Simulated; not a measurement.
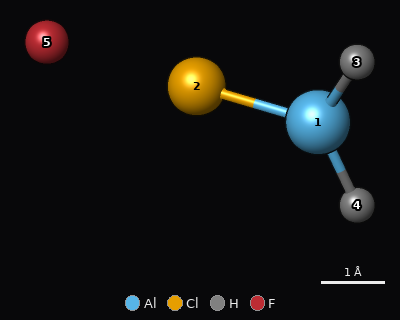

AlH2ClF (multiplicity 2), before the relaxation. Style: ball-and-stick. Shown from a free direction.

The run was meant to prepare an end point of a later path (reaction) calculation, from a guessed geometry; whether the relaxed structure still is that end point isn't judged here.

Theory: UKS BHLYP-D4/def2-SVP.

Input file:
```yaml
crystal:
  periodic: [false, false, false]
  atoms:
    - { symbol: Al, position_ang: [0.0, 0.0, -0.09356] }
    - { symbol: Cl, position_ang: [0.0, 0.0, 2.096019] }
    - { symbol: H, position_ang: [1.394455, 0.0, -0.799735] }
    - { symbol: H, position_ang: [-1.394455, 0.0, -0.799735] }
    - { symbol: F, position_ang: [0.0, 0.0, 4.797011] }
magnetization:
  spin_polarized: true
  initial_magnetization: 1
basis:
  gaussian: { orbitals: def2-SVP }
hamiltonian:
  xc: { name: BHLYP }
  dispersion: d4
relax:
  f_tol: 0.03
  max_steps: 50
output:
  orbitals: {}
```

Command:
```bash
dft run input.yaml --threads 1 --pin off --max-ram 2048MiB --backend cpu --events-out ev --progress --plain --runs-dir out
```

### Predict the outcome.

After 3 geometry steps the energy has fallen by 1.27 kcal/mol. The largest force component goes from 1.2 to 0.016 eV/Å. Cl2 moves most after the best rigid fit: 0.053 Å. By element the largest moves are Cl 0.053 Å, Al 0.033 Å, H 0.020 Å, F 0.018 Å. Some distances before and after: Al1–Cl2 2.190 → 2.104 Å. The run took 35 s on 1 thread of Arm Neoverse V1, with other jobs on the host, peak memory 0.16 GiB.

Final geometry:

```xyz
5

Al    0.0000    0.0000   -0.0610
Cl    0.0000    0.0000    2.0425
H     1.3882    0.0000   -0.7805
H    -1.3882    0.0000   -0.7805
F     0.0000    0.0000    4.7794
```

The end point in the same view:

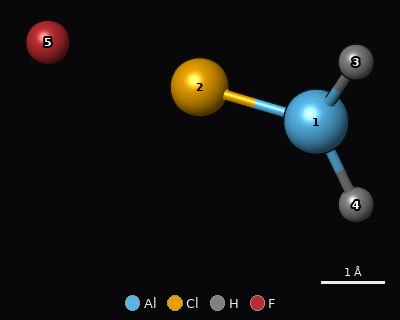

Limits of the set-up: the start holds two separate molecules, 2.7 Å apart at their closest, whose relative position is a soft coordinate.
